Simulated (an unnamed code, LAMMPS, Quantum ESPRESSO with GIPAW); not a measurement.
# P6Si7O29: predicting 17O, 31P and 29Si parameters site by site

The model is a phosphosilicate glass of 42 atoms, P6Si7O29, relaxed by DFT.

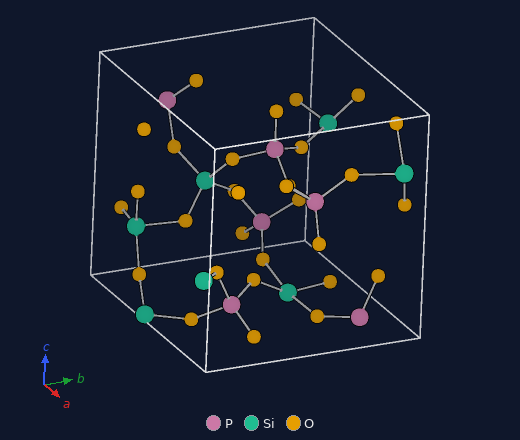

The relaxed model (phosphorus pink, silicon teal, oxygen orange). Bonds to atoms that aren't drawn are left out. Some periodic images of atoms are drawn too.

```
atom      surroundings         further  mean bond (Å)  bridge angle (°)
  P1                Q4  next 1 P, 3 Si          1.533               149
  P2                Q4  next 1 P, 3 Si          1.555               143
  P3                Q3       next 3 Si          1.569               137
  P4                Q3  next 2 P, 1 Si          1.560               141
  P5                Q3  next 1 P, 2 Si          1.561               144
  P6                Q4  next 1 P, 3 Si          1.547               148
 Si7             Si[5]  next 3 P, 2 Si          1.731               148
 Si8                Q4  next 3 P, 1 Si          1.629               138
 Si9                Q4  next 1 P, 3 Si          1.623               148
Si10             Si[5]  next 1 P, 4 Si          1.714               144
Si11                Q4  next 2 P, 2 Si          1.640               143
Si12                Q4  next 1 P, 3 Si          1.626               152
Si13             Si[5]  next 4 P, 1 Si          1.747               146
 O14   bridging P-O-Si               -          1.686               151
 O15  bridging Si-O-Si               -          1.646               122
 O16  non-bridging P-O               -          1.463                 -
 O17   bridging P-O-Si               -          1.618               153
 O18   bridging P-O-Si               -          1.609               143
 O19   bridging P-O-Si               -          1.615               141
 O20  bridging Si-O-Si               -          1.619               152
 O21   bridging P-O-Si               -          1.638               127
 O22  bridging Si-O-Si               -          1.626               149
 O23    bridging P-O-P               -          1.597               145
 O24  bridging Si-O-Si               -          1.630               144
 O25  bridging Si-O-Si               -          1.642               144
 O26  non-bridging P-O               -          1.463                 -
 O27   bridging P-O-Si               -          1.593               146
 O28  bridging Si-O-Si               -          1.648               148
 O29  non-bridging P-O               -          1.466                 -
 O30   bridging P-O-Si               -          1.680               156
 O31   bridging P-O-Si               -          1.643               157
 O32   bridging P-O-Si               -          1.599               153
 O33   bridging P-O-Si               -          1.616               150
 O34   bridging P-O-Si               -          1.613               156
 O35  bridging Si-O-Si               -          1.656               153
 O36   bridging P-O-Si               -          1.657               145
 O37   bridging P-O-Si               -          1.670               145
 O38  bridging Si-O-Si               -          1.623               148
 O39   bridging P-O-Si               -          1.664               139
 O40   bridging P-O-Si               -          1.658               132
 O41    bridging P-O-P               -          1.610               139
 O42    bridging P-O-P               -          1.614               132
```

**Question.** What NMR parameters does DFT with PBE give for these sites (GIPAW shieldings, PAW field gradients)?

Shifts follow from reference lines fitted to measured solids with this functional and these files. 17O: δ = (262.5 − σ) / 1.175, zero at liquid water, fitted to 6 measured sites in Al2O3, Li2SO4·H2O, MgO and SiO2, with a scatter of 5.3 ppm (standard error over the points kept). Those crystals were relaxed in atoms and cell by the unnamed code on the PAW set used for this model (soft_2). The σ that goes into the line is σ_iso plus the shape term of a spherical sample, 7.7 ppm here. Of the shifts, some of 17O (fitted from -8 to 109 ppm) lie beyond the fitted range, where the error can exceed the scatter.

σ_iso holds no macroscopic shape term. C_Q is for 17O.

```
atom  σ_iso (ppm)  span (ppm)  δ_iso (ppm)  C_Q (MHz)   η_Q
  P1        343.6        34.5            -          -     -
  P2        330.1        99.9            -          -     -
  P3        321.6       263.6            -          -     -
  P4        327.5       297.3            -          -     -
  P5        336.8       320.6            -          -     -
  P6        341.6       110.3            -          -     -
 Si7        481.8       119.4            -          -     -
 Si8        437.4       115.2            -          -     -
 Si9        441.5        89.3            -          -     -
Si10        472.3       129.7            -          -     -
Si11        442.1        76.4            -          -     -
Si12        449.8        39.9            -          -     -
Si13        480.5       113.2            -          -     -
 O14        129.0           -        107.0      -8.38  0.23
 O15        167.7           -         74.1      -5.06  0.64
 O16        127.2           -        108.5      -4.70  0.24
 O17        164.8           -         76.5      -8.27  0.12
 O18        175.5           -         67.4      -8.00  0.24
 O19        152.0           -         87.4      -7.58  0.12
 O20        216.1           -         32.9      -6.24  0.08
 O21        149.6           -         89.5      -7.40  0.40
 O22        194.7           -         51.1      -6.54  0.22
 O23        131.8           -        104.6      -8.95  0.28
 O24        197.2           -         49.0      -6.17  0.19
 O25        176.7           -         66.4      -6.15  0.34
 O26        113.7           -        120.0      -4.68  0.13
 O27        157.3           -         82.9      -8.12  0.13
 O28        179.1           -         64.4      -6.96  0.39
 O29        127.9           -        107.9      -4.85  0.15
 O30        123.3           -        111.8      -7.33  0.11
 O31        143.6           -         94.6      -8.74  0.19
 O32        170.2           -         71.9      -7.75  0.10
 O33        163.1           -         78.0      -8.40  0.06
 O34        176.6           -         66.5      -8.41  0.11
 O35        157.7           -         82.6      -7.23  0.42
 O36        128.4           -        107.5      -8.31  0.15
 O37        126.9           -        108.8      -7.86  0.18
 O38        181.4           -         62.4      -6.21  0.70
 O39        127.2           -        108.6      -8.21  0.18
 O40        133.0           -        103.6      -8.69  0.37
 O41        135.7           -        101.3      -9.67  0.25
 O42        104.1           -        128.2      -8.72  0.48
```

Non-bridging oxygens have smaller couplings than bridging ones (mean P_Q 4.8 against 7.8 MHz). The mean 31P shift (read from the shieldings) falls with the number of bridging anions, by 10 ppm per bridge from Q3 to Q4, the order on which Qn assignments rest. Over the 15 sites of class bridging P-O-Si, δ_iso rises with the mean bond length, by 4.9 ppm for each 0.01 Å (correlation +0.90). A cell this small, quenched at 20 K/ps, samples local units but gives no reliable shares of them. In tests on four oxide crystals this set-up gave field gradients 2 to 6 % above those of a second PAW code at oxygen, and 10 % below at Al in corundum. The response used a single k-point, (¼, ¼, ¼). In tests on three oxide cells of about 25 atoms that left errors of 1 to 3.5 ppm on Si and Al, under 1 ppm on B, Li and H and 5 to 12 ppm on O (r.m.s., against a shifted 2×2×2 mesh); other nuclei were not tested. Spans missed by up to 10 ppm on Si and Al and by tens of ppm on O, so none are given for anions.

Measured cost of this study's runs, whether or not they are used above (PBE, Si7P6O29, 42 atoms), on shared hosts:

| program | run | k-mesh | cutoff | hardware | wall time |
| --- | --- | --- | --- | --- | --- |
| unnamed code | SCF and fields at the nuclei | 2×2×2 | 420 eV | 8 threads of Arm Neoverse N1 | 23 s |

Each time is that of one step. Some steps read the files of earlier runs, which need not all be listed here.

[Logs are printed without paths, hosts, clocks, repeated set-up lines and the standing remarks that a program may print on its own settings, such as how far it seeks lower states.]

[Hosts, paths, dates, database ids (printed as entryN), source tags and the programs' standing remarks are cut or masked in the printed files.]

[Where a shifted k mesh is named, it is that of the shielding runs; field gradients and relaxations by the unnamed code can have run on the unshifted mesh.]

[This study's Quantum ESPRESSO runs used a patched development version (8.0dev).]
